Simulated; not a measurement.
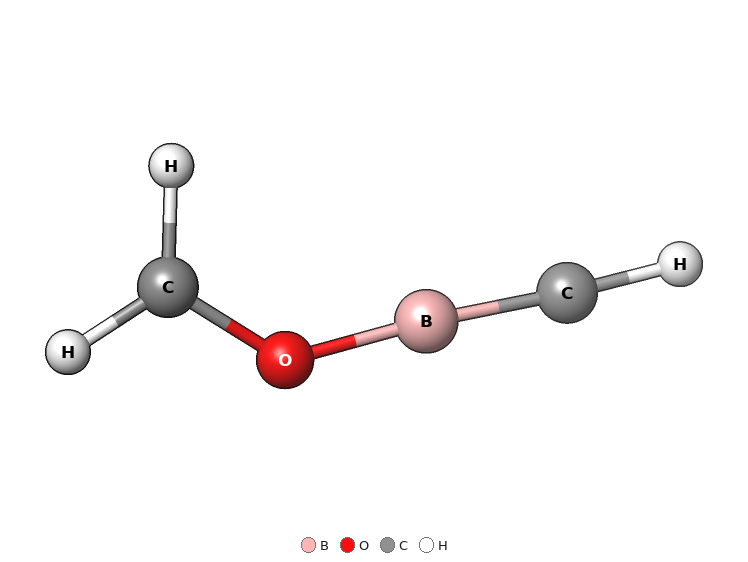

The geometry was computed by an optimisation with PBE-D4/def2-SVP. No frequency run is at hand to confirm it as a minimum. Method: RKS PBE-D4/def2-SVP.

Predict the main results.

The species is C2H3BO.
- dipole moment: 3.47 D
- dispersion correction: −9.6 kJ/mol

Cost: the run behind this (7 atoms in its input) took 8.5 s of wall time on 2 threads of Intel Xeon Platinum 8259CL. The host was shared, and the program was a development build.
